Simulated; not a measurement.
**F on Pt(111): change of the work function**

Wanted: Δφ(θ) for F/Pt(111), starting from the fcc site.

Method: plane-wave DFT, PBE, built-in PAW (set soft_1); PAW set soft_1.

### Step 1. Set-up

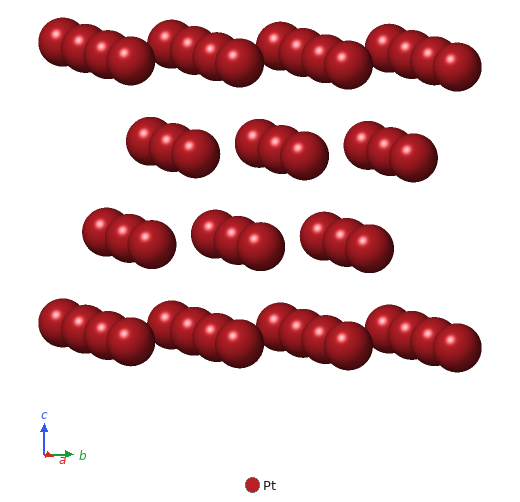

The starting structure, seen from the side, with the c axis up (platinum red). 3×3×1 cells are drawn. Some periodic images of atoms are drawn too.

The cell holds 4 atoms: 4 Pt. Cell: a = 2.772 Å, b = 2.772 Å, c = 24.790 Å, α = 90.0°, β = 90.0°, γ = 60.0°. Vacuum lies along c.

### Step 2. The clean slab

The bare slab comes first, as the zero from which every change is counted. The two lowest layers are held at bulk places and the upper ones relax. The dipole correction removes the false field that a one-sided slab makes across the periodic vacuum, so each face gets a flat vacuum level of its own.

The input, input.yaml:

```yaml
crystal:
  lattice:
    - [2.7718585823, 0.0, 0.0]
    - [1.3859292911, 2.4004999479, 0.0]
    - [0.0, 0.0, 24.7896391657]
  atoms:
    - { symbol: Pt, position: [0.0, 0.0, 0.3630549013] }
    - { symbol: Pt, position: [0.3333333333, 0.3333333333, 0.4543516338] }
    - { symbol: Pt, position: [0.6666666667, 0.6666666667, 0.5456483662] }
    - { symbol: Pt, position: [0.0, 0.0, 0.6369450987] }
kpoints:
  mp_grid: { grid: [12, 12, 1] }
hamiltonian:
  xc: pbe
  pseudopotentials: { kind: paw, paw: { folder: soft_1 } }
scf:
  occupations: { method: fermi_dirac, width: 0.1 }
  convergence: { dr2_threshold: 1.0e-08 }
efield:
  axis: 3
  dipole_correction: true
  ramp_position: 0.97
  ramp_width: 0.06
relax:
  f_tol: 0.02
  max_steps: 60
  constraints: [{ sites: [0, 1] }]
output:
  write_potential: true
  write_density: true
  volumetric_format: npy
```

On the command line:

```console
$ dft run input.yaml --threads 4 --pin off --max-ram 16384MiB --backend cpu --events-out ev --progress --plain --runs-dir out
```

Numbers of over 12 decimals in the logs are rounded to 6 here.

Log:

```text
Engine: dft, aarch64-unknown-linux-gnu
Pseudopotentials: kind: paw
Pseudopotential: Pt, paw, valence charge 18, recommended cutoff 420 eV (normal), soft_1/Pt.paw
Functional definition: PBE
  parameter kappa = 0.804
  parameter beta = 0.066725
  exchange = pbe_x(kappa = kappa, mu = beta*pi^2/3)
  correlation = pbe_c(beta = beta)
Crystal: 4 atoms, lattice volume = 164.946 Å³
Basis set: ecut = 420 eV, 3263 PW (Γ), exchange–correlation on 40×40×360 points (8 copies of the dense FFT grid, shifted against one another)
Bands: 44, of which v1, the nominal top of the filled ones, is band 36 counted from 1 (35 counted from 0)
Symmetry: 6 space group operations
k-points: 19 of 144 (time reversal used)
Non-local potential: Pt, projectors of the file, l = 0: 3, l = 1: 2, l = 2: 2, l = 3: 1
PAW form: soft (Blöchl's): semilocal exchange-correlation on the pseudo side does not see the compensation charge
PAW one-centre angular grid: Pt, 590 points (default); XC on 64 Gauss nodes
Initial density: superposition of atomic densities (neutral atoms: chi_scale 0, normalization atom)
Initial wavefunctions: pseudopotential atomic-orbital guess
Functional: x = pbe(κ = 0.804, μ = 0.219515), c = pbe(β = 0.066725)
SCF iter   1: F=—  HF=-50099.120168 eV  |F-HF|=—  |Δ(HF+E_count)|=         —  Δρ=5.40e-2  dr2=5.69e0  ethr=3.10e-3  p=0.000 e·Å  D=2.42e-14 V/Å  ΔV_dip=-0.00 eV  dr2_dipole=7.71e-9  V_vac-E_F(+/−)=4.64/4.64 eV  ⟨swp⟩=8.5  Hψ=3686  notcnv=0  defer=1
efield: sawtooth ramp at fractional position 0.9700 (set: `efield.ramp_position`, or a place that a band, a saddle search or an elastic batch's reference lends), width 0.0600; the density the first Hamiltonian is built on has a dipole p = 0.000 e·Å; the dipole correction subtracts the counter field D = 2.42e-14 V/Å, which shifts the + side's vacuum level by -0.00 eV against the − side's; the planar-averaged density in the ramp window peaks in size at 4.9e-6 e/Å³
preconditioner: auto → LDOS  [metal: Δε(μ)=0.018 eV  Ē_g=7.633 eV  σ=0.100 eV  W_gap=0.05  n_scr=18 (ndim 8)  ℏωp=18.3 eV  f_vac=0.584  D(μ)=6.11/eV (n_scr^D=20)  β→1.0]
SCF iter   2: F=—  HF=-50098.968705 eV  |F-HF|=—  |Δ(HF+E_count)|=   1.51e-1  Δρ=4.62e-2  dr2=4.25e0  ethr=3.10e-3  p=-0.000 e·Å  D=-6.74e-5 V/Å  ΔV_dip=0.00 eV  dr2_dipole=8.95e-8  V_vac-E_F(+/−)=5.65/5.64 eV  ⟨swp⟩=3.0  Hψ=2197  notcnv=0  defer=18
SCF iter   3: F=—  HF=-50097.806818 eV  |F-HF|=—  |Δ(HF+E_count)|=    1.16e0  Δρ=8.79e-3  dr2=3.45e-1  ethr=3.10e-3  p=-0.000 e·Å  D=-8.31e-6 V/Å  ΔV_dip=0.00 eV  dr2_dipole=3.98e-11  V_vac-E_F(+/−)=5.70/5.70 eV  ⟨swp⟩=2.3  Hψ=1697  notcnv=0  defer=16
SCF iter   4: F=—  HF=-50097.775758 eV  |F-HF|=—  |Δ(HF+E_count)|=   3.11e-2  Δρ=4.07e-3  dr2=1.67e-1  ethr=4.80e-4  p=-0.000 e·Å  D=-8.55e-6 V/Å  ΔV_dip=0.00 eV  dr2_dipole=1.16e-9  V_vac-E_F(+/−)=5.52/5.52 eV  ⟨swp⟩=2.8  Hψ=1567  notcnv=0  defer=18
SCF iter   5: F=—  HF=-50097.759115 eV  |F-HF|=—  |Δ(HF+E_count)|=   1.66e-2  Δρ=1.51e-3  dr2=2.38e-2  ethr=2.32e-4  p=-0.000 e·Å  D=-4.19e-6 V/Å  ΔV_dip=0.00 eV  dr2_dipole=5.32e-10  V_vac-E_F(+/−)=5.65/5.65 eV  ⟨swp⟩=2.2  Hψ=1308  notcnv=0  defer=18
SCF iter   6: F=—  HF=-50097.757882 eV  |F-HF|=—  |Δ(HF+E_count)|=   1.23e-3  Δρ=7.68e-4  dr2=1.37e-3  ethr=3.31e-5  p=0.000 e·Å  D=2.00e-7 V/Å  ΔV_dip=-0.00 eV  dr2_dipole=4.16e-11  V_vac-E_F(+/−)=5.67/5.67 eV  ⟨swp⟩=2.1  Hψ=1104  notcnv=0  defer=18
SCF iter   7: F=—  HF=-50097.757680 eV  |F-HF|=—  |Δ(HF+E_count)|=   2.02e-4  Δρ=2.06e-4  dr2=5.65e-5  ethr=1.91e-6  p=0.000 e·Å  D=5.24e-7 V/Å  ΔV_dip=-0.00 eV  dr2_dipole=4.26e-11  V_vac-E_F(+/−)=5.66/5.66 eV  ⟨swp⟩=2.0  Hψ=1189  notcnv=0  defer=18
SCF iter   8: F=—  HF=-50097.757712 eV  |F-HF|=—  |Δ(HF+E_count)|=   3.17e-5  Δρ=5.86e-5  dr2=5.72e-6  ethr=7.84e-8  p=0.000 e·Å  D=5.06e-7 V/Å  ΔV_dip=-0.00 eV  dr2_dipole=1.16e-11  V_vac-E_F(+/−)=5.66/5.66 eV  ⟨swp⟩=2.7  Hψ=1700  notcnv=0  defer=18
SCF iter   9: F=—  HF=-50097.757720 eV  |F-HF|=—  |Δ(HF+E_count)|=   7.69e-6  Δρ=1.49e-5  dr2=5.65e-7  ethr=7.95e-9  p=-0.000 e·Å  D=-2.98e-7 V/Å  ΔV_dip=0.00 eV  dr2_dipole=1.10e-12  V_vac-E_F(+/−)=5.66/5.66 eV  ⟨swp⟩=2.7  Hψ=1539  notcnv=0  defer=18
SCF iter  10: F=—  HF=-50097.757719 eV  |F-HF|=—  |Δ(HF+E_count)|=   3.85e-8  Δρ=2.03e-6  dr2=1.52e-8  ethr=7.85e-10  p=0.000 e·Å  D=3.63e-7 V/Å  ΔV_dip=-0.00 eV  dr2_dipole=4.86e-12  V_vac-E_F(+/−)=5.66/5.66 eV  ⟨swp⟩=2.2  Hψ=1317  notcnv=0  defer=18
SCF iter  11: F=-50097.757719 eV  HF=-50097.757719 eV  |F-HF|=2.17e-9  |Δ(HF+E_count)|=   1.00e-8  Δρ=5.58e-7  dr2=6.17e-10  ethr=1.39e-11  p=-0.000 e·Å  D=-4.43e-7 V/Å  ΔV_dip=0.00 eV  dr2_dipole=6.49e-12  V_vac-E_F(+/−)=5.66/5.66 eV  ⟨swp⟩=10.1  Hψ=5929  notcnv=0
SCF 1 converged in 11 iterations: F = -50097.757719 eV  dr2 = 6.17e-10
  greatest PAW one-centre occupation: 1.000 electrons in one spin orbital (limit 2), on the Pt atom at site 2 (counted from 0), in its partial waves of l = 0
relax step   1: F+E_penalty+E_count = -50097.75771950 eV  Δ(F+E_penalty+E_count) = +0.000e0 eV  max|allowed force component| = 4.865e-1 eV/Å  Δτ_max = 0.0000 Å  (11 SCF iters, accepted)
Initial density: handed on by an earlier stage of this run
Initial wavefunctions: those handed on with the density
iter 1 solved again at ethr=6.19e-4 eV; its pass at ethr=3.10e-3 eV (dr2=4.45e-1 eV) is discarded
SCF iter   1: F=—  HF=-50097.798289 eV  |F-HF|=—  |Δ(HF+E_count)|=         —  Δρ=9.92e-3  dr2=4.79e-1  ethr=6.19e-4  p=-0.000 e·Å  D=-1.13e-6 V/Å  ΔV_dip=0.00 eV  dr2_dipole=1.50e-1  V_vac-E_F(+/−)=5.71/5.71 eV  ⟨swp⟩=1.5  Hψ=3272  notcnv=0  defer=10
efield: sawtooth ramp at fractional position 0.9700 (set: `efield.ramp_position`, or a place that a band, a saddle search or an elastic batch's reference lends), width 0.0600; the density the first Hamiltonian is built on has a dipole p = -0.000 e·Å; the dipole correction subtracts the counter field D = -1.13e-6 V/Å, which shifts the + side's vacuum level by +0.00 eV against the − side's; the planar-averaged density in the ramp window peaks in size at 1.6e-5 e/Å³
eigensolver tolerance schedule calibrated: the retry pair's looser diagonalisation under-reported the residual by θ = 0.07 (0.10/decade); ethr = c·dr2/N_el runs at the constant in force after the calibration composes with the one it found (an armed cap, an earlier calibration), c = 1.0e-1
preconditioner: auto → LDOS  [metal: Δε(μ)=0.018 eV  Ē_g=7.718 eV  σ=0.100 eV  W_gap=0.05  n_scr=18 (ndim 8)  ℏωp=18.3 eV  f_vac=0.574  D(μ)=6.66/eV (n_scr^D=50)  β→1.0]
[...]
SCF iter   7: F=—  HF=-50097.779916 eV  |F-HF|=—  |Δ(HF+E_count)|=   1.72e-5  Δρ=3.35e-5  dr2=9.78e-6  ethr=8.31e-8  p=-0.001 e·Å  D=-1.11e-3 V/Å  ΔV_dip=0.03 eV  dr2_dipole=5.05e-8  V_vac-E_F(+/−)=5.70/5.67 eV  ⟨swp⟩=1.3  Hψ=862  notcnv=0  defer=18
SCF iter   8: F=—  HF=-50097.779913 eV  |F-HF|=—  |Δ(HF+E_count)|=   3.83e-6  Δρ=1.12e-5  dr2=7.38e-7  ethr=1.36e-8  p=-0.001 e·Å  D=-1.07e-3 V/Å  ΔV_dip=0.03 eV  dr2_dipole=7.87e-9  V_vac-E_F(+/−)=5.70/5.67 eV  ⟨swp⟩=1.4  Hψ=907  notcnv=0  defer=17
SCF iter   9: F=—  HF=-50097.779913 eV  |F-HF|=—  |Δ(HF+E_count)|=   1.65e-7  Δρ=4.05e-6  dr2=4.72e-8  ethr=1.03e-9  p=-0.001 e·Å  D=-1.05e-3 V/Å  ΔV_dip=0.03 eV  dr2_dipole=1.61e-10  V_vac-E_F(+/−)=5.70/5.67 eV  ⟨swp⟩=2.1  Hψ=1187  notcnv=0  defer=17
SCF iter  10: F=-50097.779913 eV  HF=-50097.779913 eV  |F-HF|=6.42e-9  |Δ(HF+E_count)|=   2.55e-8  Δρ=1.30e-6  dr2=6.83e-9  ethr=1.39e-11  p=-0.001 e·Å  D=-1.05e-3 V/Å  ΔV_dip=0.03 eV  dr2_dipole=3.93e-10  V_vac-E_F(+/−)=5.70/5.67 eV  ⟨swp⟩=10.7  Hψ=6052  notcnv=0
SCF 3 converged in 10 iterations: F = -50097.779913 eV  dr2 = 6.83e-9
relax step   3: F+E_penalty+E_count = -50097.77991284 eV  Δ(F+E_penalty+E_count) = -1.114e-2 eV  max|allowed force component| = 7.153e-2 eV/Å  Δτ_max = 0.0925 Å  (10 SCF iters, accepted)
SCF iter   1: F=—  HF=-50097.780509 eV  |F-HF|=—  |Δ(HF+E_count)|=         —  Δρ=7.61e-4  dr2=5.09e-3  ethr=8.18e-5  p=-0.001 e·Å  D=-1.05e-3 V/Å  ΔV_dip=0.03 eV  dr2_dipole=1.73e-3  V_vac-E_F(+/−)=5.70/5.68 eV  ⟨swp⟩=2.0  Hψ=1416  notcnv=0  defer=21
efield: sawtooth ramp at fractional position 0.9700 (set: `efield.ramp_position`, or a place that a band, a saddle search or an elastic batch's reference lends), width 0.0600; the density the first Hamiltonian is built on has a dipole p = -0.001 e·Å; the dipole correction subtracts the counter field D = -1.05e-3 V/Å, which shifts the + side's vacuum level by +0.03 eV against the − side's; the planar-averaged density in the ramp window peaks in size at 1.4e-5 e/Å³
preconditioner: auto → LDOS  [metal: Δε(μ)=0.023 eV  Ē_g=7.757 eV  σ=0.100 eV  W_gap=0.06  n_scr=18 (ndim 8)  ℏωp=18.3 eV  f_vac=0.578  D(μ)=6.70/eV (n_scr^D=50)  β→1.0]
SCF iter   2: F=—  HF=-50097.780459 eV  |F-HF|=—  |Δ(HF+E_count)|=   4.97e-5  Δρ=3.38e-4  dr2=1.04e-3  ethr=7.07e-6  p=-0.001 e·Å  D=-6.29e-4 V/Å  ΔV_dip=0.02 eV  dr2_dipole=2.95e-4  V_vac-E_F(+/−)=5.69/5.67 eV  ⟨swp⟩=2.1  Hψ=1241  notcnv=0  defer=18
SCF iter   3: F=—  HF=-50097.780385 eV  |F-HF|=—  |Δ(HF+E_count)|=   7.39e-5  Δρ=2.53e-4  dr2=3.23e-4  ethr=1.45e-6  p=-0.002 e·Å  D=-1.78e-3 V/Å  ΔV_dip=0.04 eV  dr2_dipole=1.47e-6  V_vac-E_F(+/−)=5.72/5.67 eV  ⟨swp⟩=2.1  Hψ=1333  notcnv=0  defer=18
SCF iter   4: F=—  HF=-50097.780332 eV  |F-HF|=—  |Δ(HF+E_count)|=   5.27e-5  Δρ=5.04e-5  dr2=1.56e-5  ethr=4.48e-7  p=-0.001 e·Å  D=-1.25e-3 V/Å  ΔV_dip=0.03 eV  dr2_dipole=7.06e-7  V_vac-E_F(+/−)=5.70/5.67 eV  ⟨swp⟩=2.5  Hψ=1325  notcnv=0  defer=18
SCF iter   5: F=—  HF=-50097.780334 eV  |F-HF|=—  |Δ(HF+E_count)|=   1.54e-6  Δρ=2.47e-5  dr2=4.28e-6  ethr=2.16e-8  p=-0.001 e·Å  D=-1.28e-3 V/Å  ΔV_dip=0.03 eV  dr2_dipole=5.72e-8  V_vac-E_F(+/−)=5.70/5.67 eV  ⟨swp⟩=2.9  Hψ=1390  notcnv=0  defer=18
SCF iter   6: F=—  HF=-50097.780334 eV  |F-HF|=—  |Δ(HF+E_count)|=   2.73e-7  Δρ=1.31e-5  dr2=1.28e-6  ethr=5.95e-9  p=-0.001 e·Å  D=-1.27e-3 V/Å  ΔV_dip=0.03 eV  dr2_dipole=1.59e-9  V_vac-E_F(+/−)=5.70/5.67 eV  ⟨swp⟩=1.1  Hψ=824  notcnv=0  defer=18
SCF iter   7: F=—  HF=-50097.780334 eV  |F-HF|=—  |Δ(HF+E_count)|=   8.88e-8  Δρ=4.79e-6  dr2=1.99e-7  ethr=1.78e-9  p=-0.001 e·Å  D=-1.26e-3 V/Å  ΔV_dip=0.03 eV  dr2_dipole=1.77e-9  V_vac-E_F(+/−)=5.70/5.67 eV  ⟨swp⟩=1.2  Hψ=824  notcnv=0  defer=18
SCF iter   8: F=—  HF=-50097.780334 eV  |F-HF|=—  |Δ(HF+E_count)|=   1.46e-8  Δρ=1.76e-6  dr2=1.56e-8  ethr=2.77e-10  p=-0.001 e·Å  D=-1.27e-3 V/Å  ΔV_dip=0.03 eV  dr2_dipole=1.44e-10  V_vac-E_F(+/−)=5.70/5.67 eV  ⟨swp⟩=1.4  Hψ=881  notcnv=0  defer=18
SCF iter   9: F=-50097.780334 eV  HF=-50097.780334 eV  |F-HF|=2.28e-9  |Δ(HF+E_count)|=   1.46e-8  Δρ=5.74e-7  dr2=9.17e-10  ethr=1.39e-11  p=-0.001 e·Å  D=-1.27e-3 V/Å  ΔV_dip=0.03 eV  dr2_dipole=2.01e-12  V_vac-E_F(+/−)=5.70/5.67 eV  ⟨swp⟩=10.0  Hψ=5757  notcnv=0
SCF 4 converged in 9 iterations: F = -50097.780334 eV  dr2 = 9.17e-10
relax step   4: F+E_penalty+E_count = -50097.78033438 eV  Δ(F+E_penalty+E_count) = -4.215e-4 eV  max|allowed force component| = 3.449e-4 eV/Å  Δτ_max = 0.0132 Å  (9 SCF iters, accepted)
NSCF: frozen V_eff on 19 k-points
the band table was solved once a step of the walk had ended and its energy, with any forces and stress, was formed, with the checks that follow a solve (4579 applications of the Hamiltonian). They found nothing against the state; the energy, forces and stress were not computed again (output.eigenvalues in the input reference)
WARN: The output density's exchange-correlation potential varies sharply where the density is thin. Do not read a vacuum level from v_tot or v_xc, or from such a field of the output density. On a cell that repeats whose density bears no net charge and no dipole along the vacuum's axis use v_es (v_loc + v_h of the components); under efield.dipole_correction with no amplitude use v_es + v_field, which holds any externa [...]
SCF converged after 9 iterations
Free energy (F): -50097.780334 eV
Harris-Foulkes:  -50097.780334 eV  (|F-HF|=2.28e-9)
Internal energy: -50097.562152 eV  (E = F + TS)
E sigma→0 (E₀):  -50097.671243 eV
Entropy (-TS):   -0.218182 eV (-54.546 meV/atom)
Fermi energy:    4.899077 eV
Dipole field:    D = -0.001269 V/Å  (p = -0.001156 e·Å, saw-weighted, corrected)
Work function:   Φ+ = 5.7038 eV   Φ− = 5.6724 eV
Levels:          The Fermi level and band energies are counted from a zero that moves with the ramp; work functions are not
--- Per-component energies (eV) ---
  E_band       = -1819.558105
  E_kinetic    = 2383.665752
  E_local      = -123829.564704  (includes V_loc(G=0)·N_el)
  E_nonlocal   = 815.359272
  E_hartree    = 60581.318336
  E_xc         = -926.609436
  E_vxc        = -1081.730454  (∫ρ·V_xc dr)
  E_paw        = -37935.226514  (= ΣΔE_a)
  E_vpaw       = -1269.928678  (= ΣTr[D̂ρ^β])
  E_aug_tail   = 0.004540  (compensation charges beyond the density's cutoff)
  E_efield     = 0.000001  (sawtooth field / dipole correction)
  E_vefield    = 0.003622  (∫n·V_field dr)
  E_ewald      = 48813.490601
  E_smearing   = -0.218182  (= −TS)
  E_closure    = -0.000000  (closes the sum)
  Σ components = -50097.780334   (vs F -50097.780334, Δ=0.00e0)
--- Forces (eV/Å), atoms counted from 1 ---
  atom   1  Pt    -0.00000000     0.00000000    -0.47836430
  atom   2  Pt     0.00000000     0.00000000     0.47814612
  atom   3  Pt    -0.00000000    -0.00000000     0.00034494
  atom   4  Pt    -0.00000000     0.00000000    -0.00013519
  max |Σ_I F_I| component: 8.42e-6 eV/Å
--- Band table (eV; the first three rows and the last of 19) ---
  k-point 0: bands = [... 32 lower, 3.3709, 3.7286, 3.7286, 4.4531, 4.4531, 4.4656, 4.8726, 4.8726, ... 4 higher]
  k-point 1: bands = [... 32 lower, 3.2553, 3.5684, 3.7361, 3.8492, 4.2358, 4.4470, 4.8829, 5.4100, ... 4 higher]
  k-point 2: bands = [... 32 lower, 3.0448, 3.1528, 3.4970, 3.7123, 4.4243, 4.6008, 4.9055, 6.3605, ... 4 higher]
  k-point 18: bands = [... 32 lower, 4.2531, 4.5920, 4.6073, 4.6203, 9.8446, 9.8753, 9.8831, 10.6165, ... 4 higher]
--- Relaxed structure (4 steps of the walk, 4 accepted, 0 SCFs on fresh bases) ---
  F+E_penalty+E_count = -50097.78033438 eV   max|allowed force component| = 3.449e-4 eV/Å
  atoms:
    - { symbol: Pt, position: [0.0, 0.0, 0.363055] }
    - { symbol: Pt, position: [0.333333, 0.333333, 0.454352] }
    - { symbol: Pt, position: [0.666667, 0.666667, 0.547394] }
    - { symbol: Pt, position: [1.777081647554699e-18, -8.88540823777356e-19, 0.641595] }
```

Elapsed: 17 s, on 4 threads of Arm Neoverse V1, shared host; peak memory 0.48 GiB.

Step by step:

```
step  energy less that of the first step (eV)  largest force component (eV/Å)
   1                                   0.0000                          0.4865
   2                                  -0.0111                          0.3318
   3                                  -0.0222                          0.0715
   4                                  -0.0226                          0.0003
```

Forces are held to the 6 operations that the run works with; a distortion that breaks them can't arise in this run.

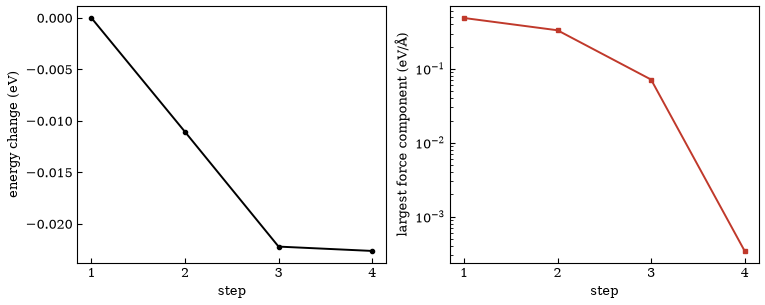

Energy and largest force along the relaxation.

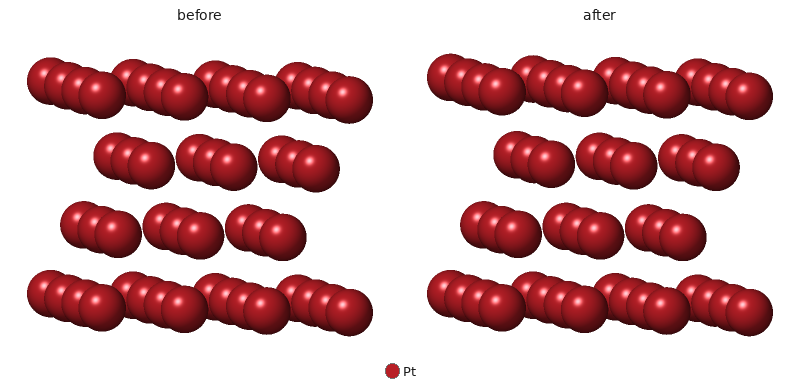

The structure before and after the relaxation, drawn at the same scale.

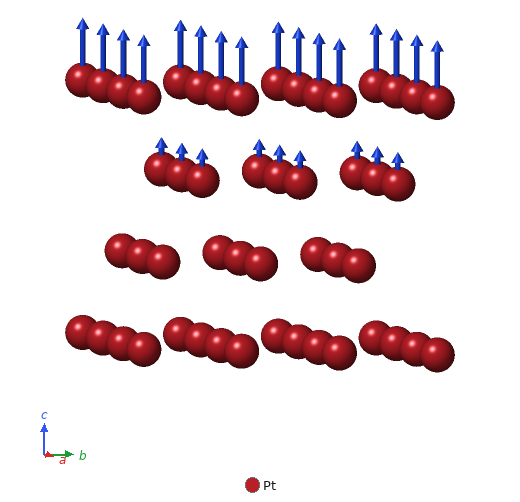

Displacements in the relaxation, exaggerated; the longest in the cell stands for 0.12 Å. 3×3×1 cells are drawn. Some periodic images of atoms are drawn too.

The atoms that moved most (Å):

```
atom     dx     dy     dz  length
 Pt4  0.000  0.000  0.115   0.115
 Pt3  0.000  0.000  0.043   0.043
```

This step gave:

```
energy at zero smearing        : -50097.6712 eV
work function, upper face      : 5.704 eV
work function, lower face      : 5.672 eV
dipole along the normal        : -0.001156 e·Å
step between the vacuum levels : 0.03144 eV
```

Running mean over 2.263 Å of the planar mean; the ramp of the sawtooth is left out. The electron's electrostatic potential energy less the Fermi level by z:

```
z (Å)  electron's electrostatic potential energy less the Fermi level (eV)
    4                                                                 5.67
    6                                                                 5.61
    8                                                                -4.87
   10                                                                -12.0
   12                                                                -11.7
   14                                                                -11.7
   16                                                                -11.2
   18                                                                 4.90
   20                                                                 5.70
```

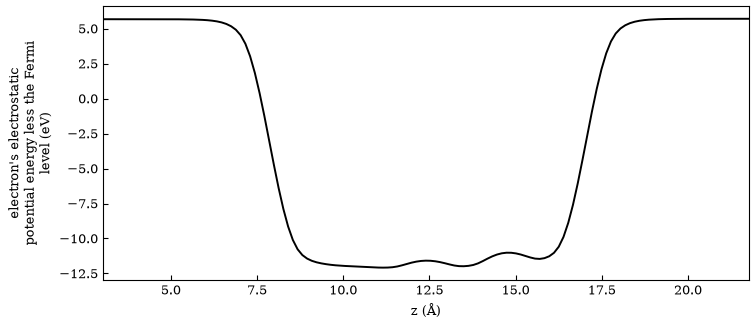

Electron's electrostatic potential energy less the Fermi level against z.

The relaxation took 4 steps and lowered the energy by 0.023 eV; the largest force on the free atoms ends at 3.4e-4 eV/Å.

The work function of the upper face is 5.70 eV.

(Part 1 of 4 ends here.)

[Logs are printed without paths, hosts, clocks, repeated set-up lines and the standing remarks that a program may print on its own settings, such as how far it seeks lower states.]

[Hosts, paths, dates, database ids (printed as entryN), source tags and the programs' standing remarks are cut or masked in the printed files.]

[Maps of the electrostatic potential energy from the program leave out the sawtooth potential of an applied field or a dipole correction, so their vacuum need not be flat; planar profiles and work functions include it.]
